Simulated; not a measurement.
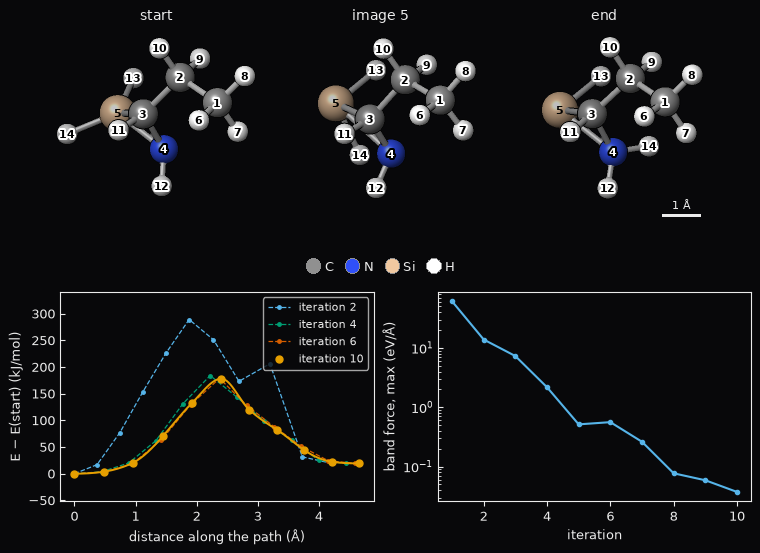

A search for the minimum-energy path of C3H9NSi by the nudged elastic band. Images are numbered from 0 (start) to 10 (end). The plot follows the band through its iterations. A ball-and-stick model, seen from a free direction.

All numbers below come from an electronic-structure code, RKS PBE0-D4/def2-SVP. Set-up: 9 movable images; climbing image; force threshold 0.05 eV/Å; iteration limit 57; starting path through a guess of the saddle point.

Q: How did the profile develop, and is the result final?

A: The result is final at these settings. The band converged in 10 iterations. The largest component of the band force went from 61 to 0.037 eV/Å. The climbing image converged on the top of the path. Its vibrational analysis gives one imaginary mode (1131i cm⁻¹), as a transition state must have. The first iteration put the highest image at 976.8 kJ/mol. The energy climbs by 178.1 kJ/mol to image 5 and then falls by 158.8 kJ/mol, so the end point sits at +19.3 kJ/mol.

The run took 3 min on 2 threads of Intel(R) Xeon(R) 6975P-C (Granite Rapids) (shared host), peak memory 0.31 GiB.
